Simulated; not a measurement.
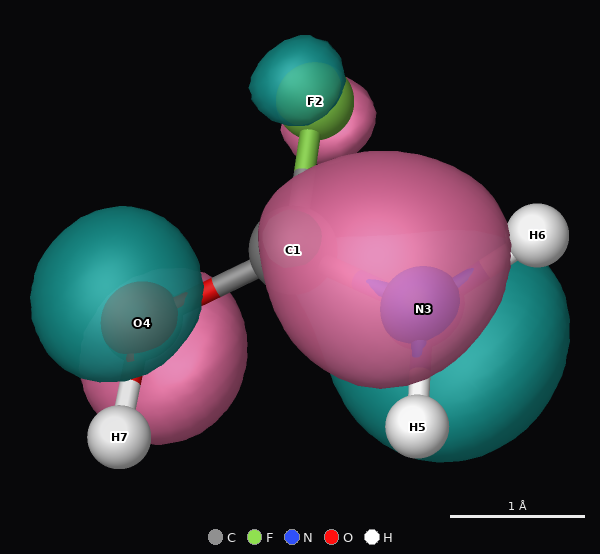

Figure. CH₃FNO (SMILES [NH2+]=C(O)F) (charge +1). One frontier orbital at ±0.15 Å⁻³ᐟ² (teal and pink are the two phases), seen at an oblique angle.

Geometry: B3LYP-D3(BJ)/def2-SVP.

All numbers below come from isolated molecule in a Gaussian basis; Kohn-Sham density functional theory, functional PBE0.

```xyz
7

C    -1.5287    0.7387    0.8012
F    -2.6291    1.3116    1.1034
N    -1.5465   -0.1419   -0.1610
O    -0.5323    1.1182    1.5037
H    -0.7150   -0.6468   -0.4676
H    -2.4287   -0.3442   -0.6377
H     0.3327    0.7092    1.3110
```

Question: Which orbital is it: HOMO or LUMO?

Answer: The HOMO, at −16.32 eV. By Hirshfeld shares it lies mainly on N3 (about 55 %), O4 (about 25 %) and C1 (about 10 %); it changes sign across the molecular plane (π type); π-antibonding (a node) across C1–O4.

The run behind this (7 atoms in its input) took 5.4 s (wall time) on one thread of Arm Neoverse V1. The host was shared, and the program was a development build.
